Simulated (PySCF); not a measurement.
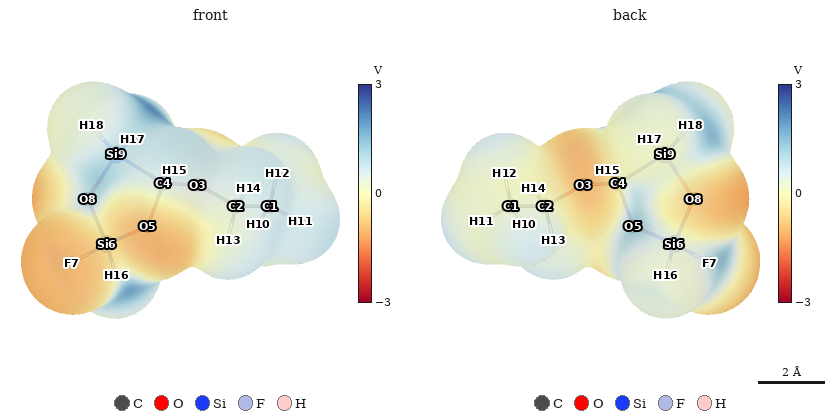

Figure 1: C$_{3}$H$_{9}$FO$_{3}$Si$_{2}$. The molecular electrostatic potential painted on the density surface at 0.002 e/bohr³, seen from the front and from behind; the colour scale runs from red (negative) to blue (positive).

Geometry: GFN2-xTB.

Theory: PySCF, PBE0/pcSseg-1, SCF density, gas phase, non-relativistic.

```xyz
18

C     2.8512    0.1561   -0.5295
C     1.6443   -0.6559   -0.0936
O     0.6420    0.2369    0.3800
C    -0.5396   -0.3704    0.7803
O    -1.1819   -1.0147   -0.3148
Si   -2.3213   -0.1675   -1.0828
F    -3.6097   -1.0974   -1.2151
O    -2.6399    1.0281   -0.0142
Si   -1.6872    1.0918    1.3092
H     2.5753    0.8257   -1.3391
H     3.6404   -0.5091   -0.8690
H     3.2168    0.7511    0.3027
H     1.2450   -1.2399   -0.9316
H     1.9136   -1.3509    0.7161
H    -0.3382   -1.1713    1.5079
H    -1.9682    0.3899   -2.3600
H    -0.9464    2.3372    1.2721
H    -2.5051    0.7664    2.4696
```

Q: Describe the electrostatic potential map.

A: The most negative region (about −1.1 V) lies over O5 and O8, the most positive (about +2.0 V) over Si9.

The PBE0/pcSseg-1 NMR shielding run behind this (18 atoms in its input) took 92 s (wall time) on one thread of Arm Neoverse N1, with a peak memory of 0.95 GiB. The host was shared with other jobs, which can slow a run.
